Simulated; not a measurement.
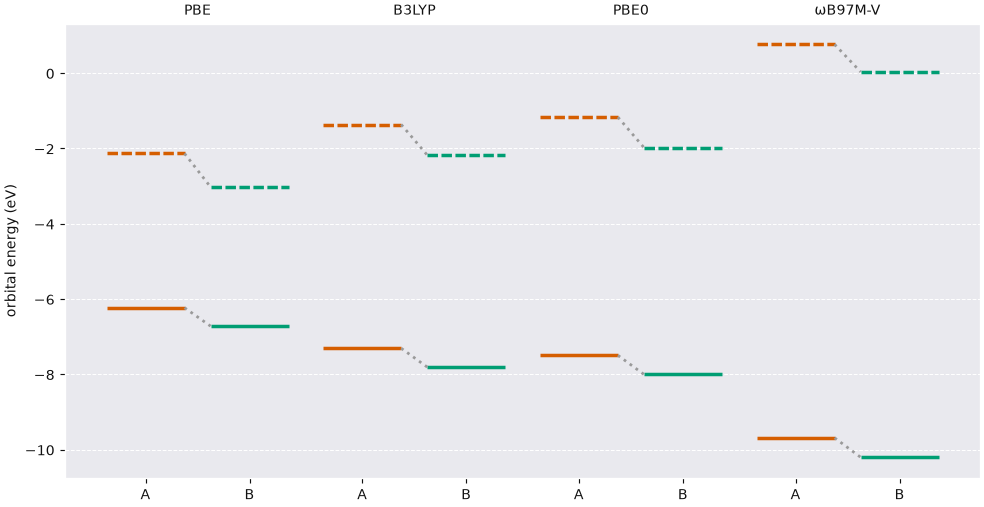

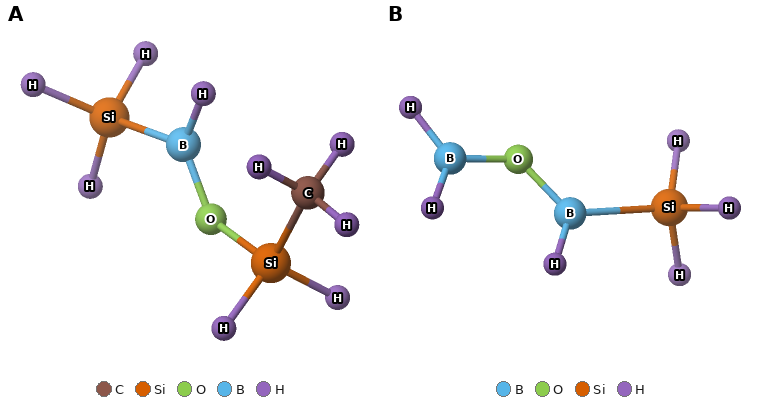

One change: A, CH₉BOSi₂ (SMILES C[SiH2]OB[SiH3]), becomes B, B₂SiH₆O (SMILES BOB[SiH3]). CH₅Si (bound through Si) on O is replaced by BH₂. HOMO (solid) and LUMO (dashed) computed in def2-TZVPP at PBE0-D4/def2-TZVP geometries, both minima by their frequencies, gas phase. Empty levels above zero depend strongly on the basis.

Question: What does the change do to HOMO and LUMO?

Answer: PBE: the HOMO falls by 0.49 eV, the LUMO falls by 0.89 eV, and the separation goes from 4.10 to 3.70 eV. B3LYP: the HOMO falls by 0.50 eV, the LUMO falls by 0.81 eV, and the separation goes from 5.94 to 5.63 eV. PBE0: the HOMO falls by 0.51 eV, the LUMO falls by 0.81 eV, and the separation goes from 6.33 to 6.03 eV. ωB97M-V: the HOMO falls by 0.52 eV, the LUMO falls by 0.73 eV, and the separation goes from 10.45 to 10.24 eV.

Question: Do the functionals agree on the effect?

Answer: They agree on the direction for both levels; the HOMO shift lies between −0.52 and −0.49 eV and the LUMO shift between −0.89 and −0.73 eV, while the separations themselves differ by up to 6.5 eV between functionals.

Caveats: one conformer of each flexible molecule.
